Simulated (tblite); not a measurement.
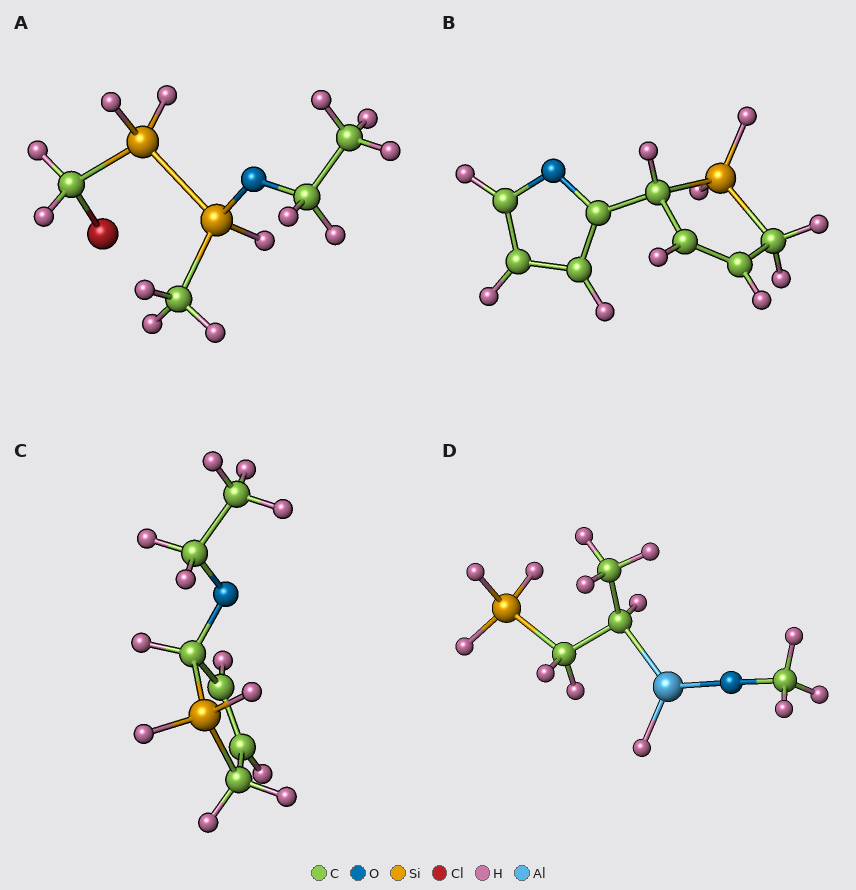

Source: calculation with tblite.

**Match each picture to its SMILES.**
(1) CCO[Si@@H](C)[SiH2]CCl
(2) CCO[C@H]1C=CC[SiH2]1
(3) C[O][AlH][C@H](C)C[SiH3]
(4) C1=C[C@H](c2ccco2)[SiH2]C1

A is (1), B is (4), C is (2), D is (3).

Time and hardware: 4 timed runs behind this (inputs of 20 to 21 atoms) took 1 to 1.8 s of wall time each, on one thread of Intel Xeon 6975P-C or Intel Xeon Platinum 8259CL. The hosts were shared with other jobs.
